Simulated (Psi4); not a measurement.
# GeH₂Cl₂: polarizability calculation

GeH₂Cl₂, computed with PBE0/6-31G*, RKS (Psi4 1.11).

The geometry comes from this level: PBE0-D4/def2-TZVP.

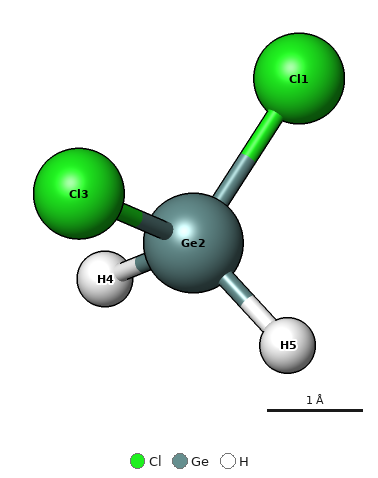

Fig. 1: The structure as given in the input (ball-and-stick view, seen at a tilt; atoms are numbered from 1 in the order of the input). Sticks mark near contacts.

### Input (input.inp)
```
memory 1600 MB

molecule {
  0 1
  Cl    -1.771500    -0.157700     0.977200
  Ge     0.027400     0.080300    -0.156400
  Cl     1.579400    -1.030200     0.811000
  H     -0.198900    -0.525000    -1.541400
  H      0.413600     1.558900    -0.131900
  units angstrom
  symmetry c1
}

set basis 6-31G*
set reference rks
set puream true
set scf_type pk
set dft_radial_points 250
set dft_spherical_points 1202

e = properties('pbe0', properties=['dipole_polarizabilities'])
```

Run as:
```bash
psi4 input.inp input.out -n 1
```

### Output
```
Psi4 1.11 release

   => Loading Basis Set <=

    Name: 6-31G*
    Role: ORBITAL
    Keyword: BASIS

         ---------------------------------------------------------
                                   SCF
                              RKS Reference
                        1 Threads,   1525 MiB Core
         ---------------------------------------------------------

  ==> Geometry <==

    Molecular point group: c1
    Full point group: C1

    Geometry (in Angstrom), charge = 0, multiplicity = 1:

       Center              X                  Y                   Z               Mass
    ------------   -----------------  -----------------  -----------------  -----------------
         CL          -1.740818179141     0.079227162475     0.639350510715    34.968852682000
         GE           0.058081820859     0.317227162475    -0.494249489285    73.921177761000
         CL           1.610081820859    -0.793272837525     0.473150510715    34.968852682000
         H           -0.168218179141    -0.288072837525    -1.879249489285     1.007825032230
         H            0.444281820859     1.795827162475    -0.469749489285     1.007825032230

  Running in c1 symmetry.

  Rotational constants: A =      0.26364  B =      0.07896  C =      0.06228 [cm^-1]
  Rotational constants: A =   7903.69898  B =   2367.15931  C =   1867.06410 [MHz]
  Nuclear repulsion =  347.600220461253969

  Charge       = 0
  Multiplicity = 1
  Electrons    = 68
  Nalpha       = 34
  Nbeta        = 34

  ==> Algorithm <==

  SCF Algorithm Type is PK.
  DIIS enabled.
  MOM disabled.
  Fractional occupation disabled.
  Guess Type is SAD.
  Energy threshold   = 1.00e-06
  Density threshold  = 1.00e-06
  Integral threshold = 1.00e-12

  ==> Primary Basis <==

  Basis Set: 6-31G*
    Blend: 6-31G*
    Number of shells: 32
    Number of basis functions: 72
    Number of Cartesian functions: 77
    Spherical Harmonics?: true
    Max angular momentum: 2

  ==> DFT Potential <==

   => LibXC <=

    Version 7.1.2

   => Composite Functional: PBE0 <=

    PBE0 Hyb-GGA Exchange-Correlation Functional

    Deriv               =              1
    GGA                 =           TRUE
    Meta                =          FALSE

    Exchange Hybrid     =           TRUE
    MP2 Hybrid          =          FALSE

   => Exchange Functionals <=

    0.7500   Perdew, Burke & Ernzerhof

   => Exact (HF) Exchange <=

    0.2500               HF

   => Correlation Functionals <=

    1.0000   Perdew, Burke & Ernzerhof

   => LibXC Density Thresholds  <==

    XC_HYB_GGA_XC_PBEH:  1.00E-15

   => Molecular Quadrature <=

    Radial Scheme          =       TREUTLER
    Pruning Scheme         =           NONE
    Nuclear Scheme         =       TREUTLER

    Blocking Scheme        =         OCTREE
    BS radius alpha        =              1
    Pruning alpha          =              1
    Radial Points          =            250
    Spherical Points       =           1202
    Total Points           =        1408495
    Total Blocks           =           9292
    Max Points             =            256
    Max Functions          =             69
    Weights Tolerance      =       1.00E-15

  ==> Integral Setup <==

  Using in-core PK algorithm.
   Calculation information:
      Number of atoms:                   5
      Number of AO shells:              32
      Number of primitives:            105
      Number of atomic orbitals:        77
      Number of basis functions:        72

      Integral cutoff                 1.00e-12
      Number of threads:                 1

  Performing in-core PK
  Using 6909012 doubles for integral storage.
  We computed 120983 shell quartets total.
  Whereas there are 139656 unique shell quartets.

  ==> DiskJK: Disk-Based J/K Matrices <==

    J tasked:                  Yes
    K tasked:                  Yes
    wK tasked:                  No
    Memory [MiB]:              205
    Schwarz Cutoff:          1E-12

  Cached 33.3% of DFT collocation blocks in 0.683 [GiB].

  Minimum eigenvalue in the overlap matrix is 1.8200390660E-02.
  Reciprocal condition number of the overlap matrix is 4.8606657734E-03.
    Using symmetric orthogonalization.

  ==> Pre-Iterations <==

  SCF Guess: Superposition of Atomic Densities via on-the-fly atomic UHF (no occupation information).

   -------------------------
    Irrep   Nso     Nmo
   -------------------------
     A         72      72
   -------------------------
    Total      72      72
   -------------------------

  ==> Iterations <==

                        Total Energy        Delta E     RMS |[F,P]|

   @RKS iter SAD: -2994.53338962975977   -2.99453e+03   0.00000e+00
   @RKS iter   1: -2996.43013893838724   -1.89675e+00   3.68845e-02 ADIIS/DIIS
   @RKS iter   2: -2994.58978089106631    1.84036e+00   6.22327e-02 ADIIS/DIIS
   @RKS iter   3: -2997.77032723225284   -3.18055e+00   4.79573e-03 ADIIS/DIIS
   @RKS iter   4: -2997.79062272493047   -2.02955e-02   2.09402e-04 ADIIS/DIIS
   @RKS iter   5: -2997.79074826088254   -1.25536e-04   9.77682e-05 DIIS
   @RKS iter   6: -2997.79077348851024   -2.52276e-05   1.47978e-05 DIIS
   @RKS iter   7: -2997.79077415596339   -6.67453e-07   3.03380e-06 DIIS
   @RKS iter   8: -2997.79077417667440   -2.07110e-08   4.87972e-07 DIIS
  Energy and wave function converged.

  ==> Post-Iterations <==

   Electrons on quadrature grid:
      Ntotal   =   67.9999999354 ; deviation = -6.461e-08

    Orbital Energies [Eh]
    ---------------------

    Doubly Occupied:

       1A   -399.157935     2A   -101.702930     3A   -101.702917
       4A    -50.010158     5A    -44.494191     6A    -44.493649
       7A    -44.492572     8A     -9.534030     9A     -9.534002
      10A     -7.267457    11A     -7.267436    12A     -7.260534
      13A     -7.260516    14A     -7.260199    15A     -7.260182
      16A     -6.375402    17A     -4.531235    18A     -4.529229
      19A     -4.525737    20A     -1.309005    21A     -1.307744
      22A     -1.303788    23A     -1.302892    24A     -1.302032
      25A     -0.865140    26A     -0.839746    27A     -0.590429
      28A     -0.425831    29A     -0.419256    30A     -0.418715
      31A     -0.349559    32A     -0.346200    33A     -0.336926
      34A     -0.330346

    Virtual:

      35A     -0.024396    36A     -0.007926    37A      0.043667
      38A      0.097102    39A      0.118954    40A      0.148664
      41A      0.163969    42A      0.173691    43A      0.368142
      44A      0.368624    45A      0.370776    46A      0.405982
      47A      0.467298    48A      0.486936    49A      0.490061
      50A      0.524882    51A      0.559723    52A      0.590451
      53A      0.618972    54A      0.683879    55A      0.698775
      56A      0.872038    57A      0.874160    58A      0.877968
      59A      0.878266    60A      0.887213    61A      0.921417
      62A      0.962453    63A      0.978644    64A      1.031763
      65A      1.125996    66A      1.256031    67A      1.271201
      68A      3.309410    69A      3.331517    70A      3.402854
      71A      3.441883    72A      3.458243

    Final Occupation by Irrep:
              A
    DOCC [    34 ]
    NA   [    34 ]
    NB   [    34 ]

  @RKS Final Energy: -2997.79077417667440

   => Energetics <=

    Nuclear Repulsion Energy =            347.6002204612539686
    One-Electron Energy =               -4858.6091877677681623
    Two-Electron Energy =                1615.6847611495600177
    DFT Exchange-Correlation Energy =    -102.4665680197204551
    Empirical Dispersion Energy =           0.0000000000000000
    VV10 Nonlocal Energy =                  0.0000000000000000
    Total Energy =                      -2997.7907741766744039

Computation Completed

Properties will be evaluated at   0.000000,   0.000000,   0.000000 [a0]

Properties computed using the PBE0 density matrix

 Multipole Moments:

 ------------------------------------------------------------------------------------
     Multipole            Electronic (a.u.)      Nuclear  (a.u.)        Total (a.u.)
 ------------------------------------------------------------------------------------

 L = 1.  Multiply by 2.5417464519 to convert [e a0] to [Debye]
 Dipole X            :          0.2534664           -0.1659863            0.0874801
 Dipole Y            :          1.3844725           -0.9066017            0.4778708
 Dipole Z            :         -2.1572204            1.4126359           -0.7445845
 Magnitude           :                                                    0.8890553

 ------------------------------------------------------------------------------------

         ---------------------------------------------------------
                       CPSCF Linear Response Solver
         ---------------------------------------------------------

   ==> Requested Responses <==

    Dipole polarizabilities

   ==> Coupled-Perturbed RKS Solver <==

    Maxiter             =         100
    Convergence         =   1.000E-06
    Number of equations =           3
   -----------------------------------------------------
     Iter   Residual RMS      Max RMS  Remain  Time [s]
   -----------------------------------------------------
    Guess      2.571e+00    2.586e+00       3         5
        1      8.073e-01    9.385e-01       3        10
        2      2.419e-01    2.760e-01       3        15
        3      5.749e-02    7.522e-02       3        21
        4      1.271e-02    1.425e-02       3        26
        5      2.644e-03    2.679e-03       3        31
        6      5.684e-04    6.950e-04       3        37
        7      1.558e-04    1.939e-04       3        42
        8      3.750e-05    4.154e-05       3        46
        9      7.563e-06    7.944e-06       3        51
       10      1.394e-06    1.705e-06       2        55
       11      4.788e-07    2.894e-07       0        59
   -----------------------------------------------------

    Solver has converged.

   ==> Response Properties <==

    => Dipole polarizabilities <=

              X          Y          Z
    ----- ---------- ---------- ----------
      X     52.74299   -4.44189   -1.57110
      Y     -4.44189   37.54469   -3.28743
      Z     -1.57110   -3.28744   39.55748

	total time  =         82 seconds =       1.37 minutes

    Psi4 run time: 0:01:21.80
```

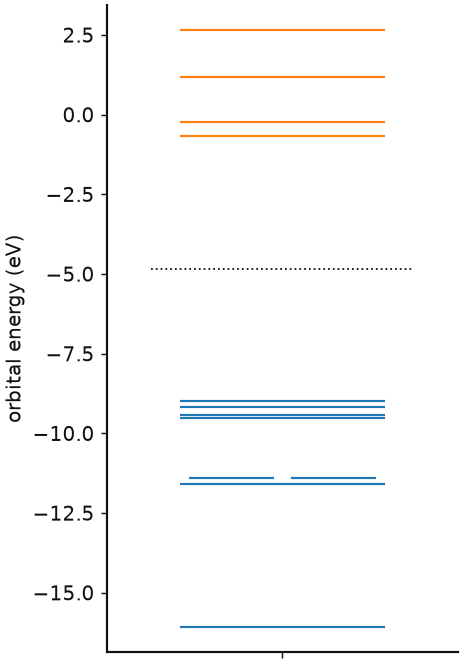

Fig. 2: Orbital energies near the frontier; the dotted line parts filled from empty levels, and levels within 0.02 eV of each other stand side by side. Highest filled −8.99 eV, lowest empty −0.66 eV, 8.33 eV apart.

### Summary

```csv
quantity,value
outcome,converged
total energy,−2997.790774 hartree
basis functions,72
HOMO,−8.99 eV
LUMO,−0.66 eV
dipole moment,2.26 D
hardware,"1 thread of INTEL XEON PLATINUM @ 2.10GHz (Emerald Rapids), 24 GiB of memory available, shared host"
wall time,83 s
peak memory,1.1 GiB
```
